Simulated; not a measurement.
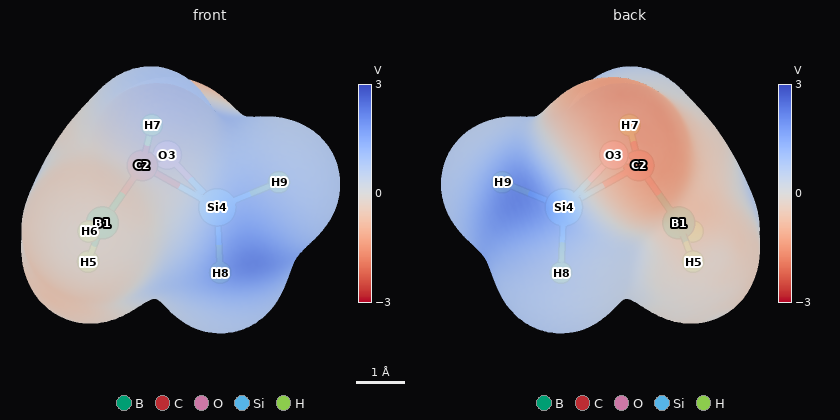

CH5BOSi (SMILES BC1O[SiH2]1). The molecular electrostatic potential painted on the density surface at 0.002 e/bohr³, seen from the front and from behind; the colour scale runs from red (negative) to blue (positive).

Method: RKS B3LYP-D4/def2-SVP.

Input file:

```
crystal:
  periodic: [false, false, false]
  atoms:
    - { symbol: B, position_ang: [-0.85179, 1.25089, 0.17731] }
    - { symbol: C, position_ang: [0.45655, 0.53466, -0.02059] }
    - { symbol: O, position_ang: [0.71349, -0.25918, -1.24743] }
    - { symbol: Si, position_ang: [0.37951, -1.35672, -0.11213] }
    - { symbol: H, position_ang: [-1.75461, 1.05633, -0.53883] }
    - { symbol: H, position_ang: [-0.95825, 1.9625, 1.10073] }
    - { symbol: H, position_ang: [1.39422, 0.89147, 0.39056] }
    - { symbol: H, position_ang: [-0.89895, -2.02664, -0.19714] }
    - { symbol: H, position_ang: [1.51982, -2.0533, 0.44752] }
basis:
  gaussian: { orbitals: def2-SVP }
hamiltonian:
  xc: b3lyp
  dispersion: d4
relax:
  f_tol: 0.02
  max_steps: 40
output:
  orbitals: {}
```

Run with:

```sh
dft run input.yaml --threads 1 --pin off --max-ram 2048MiB --backend cpu --events-out ev --progress --plain --runs-dir out
```

The fields are those of the relaxed geometry.

Question: Where is the surface potential most negative and most positive?

Answer: The most negative region (about −1.5 V) lies over O3, the most positive (about +2.1 V) over Si4. O3 is a likely acceptor of a hydrogen bond.

The B3LYP-D4/def2-SVP relaxation behind this (9 atoms in its input) took 33 s on one thread of Arm Neoverse V1, with a peak memory of 0.16 GiB. The host was shared, and the program was a development build.
